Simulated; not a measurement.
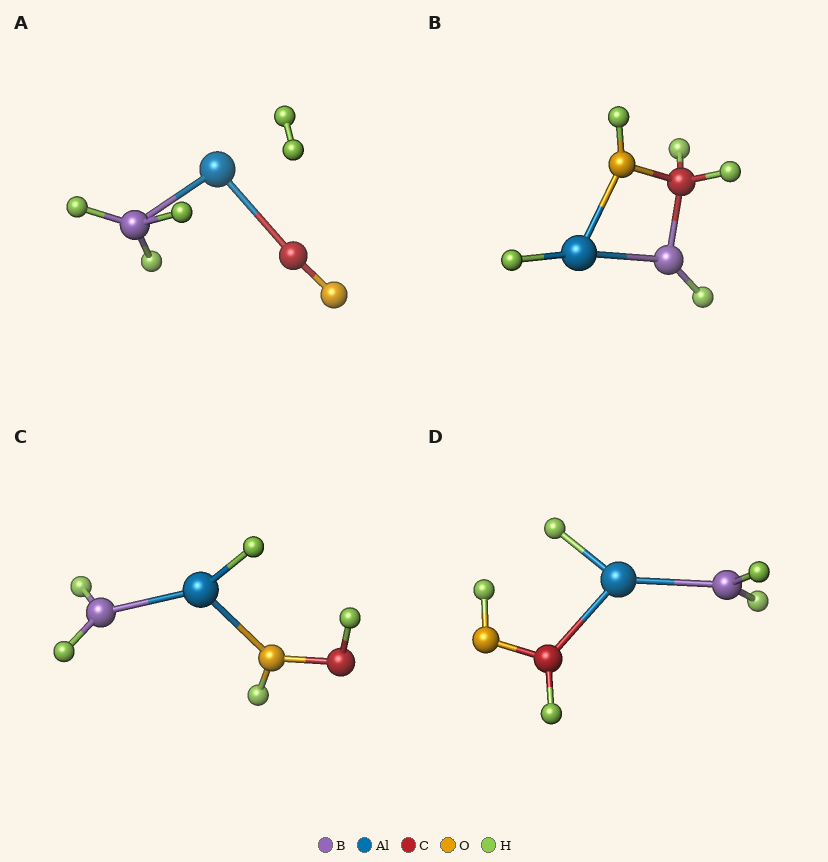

4 stationary structures of one formula. The species has charge +1 and is a spin singlet. Geometries: PBE-D4/def2-SVP. Electronic energies: PBE-D4/def2-SVP, without zero-point energy. No frequency run is at hand to confirm each as a minimum. Each is one conformer, not always the lowest.

Which structure is the most stable?

Answer. B is lowest; A lies 173.8 kJ/mol above it, D lies 225.8 kJ/mol above it, C lies 395.3 kJ/mol above it.

Cost: 4 timed runs behind this (inputs of 9 atoms) needed 21 s to 2.2 min of wall time each, on 2 threads of Intel Xeon Platinum 8259CL. The hosts were shared, and the program was a development build.
